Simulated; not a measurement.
# Amorphous C:H with 26 at. % H: density of states by PBE and r²SCAN

Amorphous C:H with 26 at. % H. The cell has 94 atoms. It was melted and quenched with a machine-learned potential, then relaxed with PBE. The same atoms were then run with PBE and r²SCAN, each at the Γ point alone. Each curve has its zero at its own highest filled level.

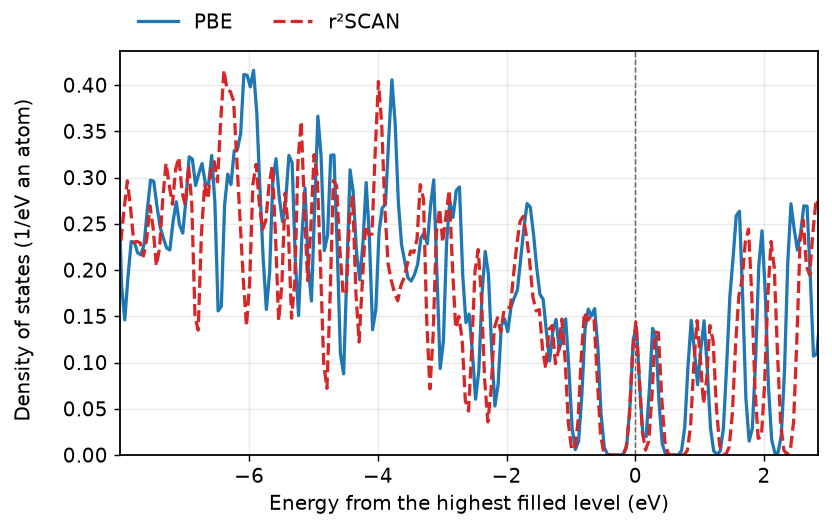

| functional | gap (eV) |
| --- | --- |
| PBE | 0.29 |
| r²SCAN | 0.33 |

From PBE to r²SCAN the gap grows by 0.04 eV, from 0.29 to 0.33 eV.

Unless a measurement is named, the values are calculated.

Run times and hardware (SCF and DOS, H12C35, 94 atoms, k-mesh 1×1×1), all on 4 threads of Intel Xeon Platinum 8375C at 2.90GHz (Ice Lake), shared host:

| level | cutoff | wall time |
| --- | --- | --- |
| PBE+D3(BJ) | 420 eV | 6.2 s |
| r2SCAN+D3(BJ) | 500 eV | 20 s |
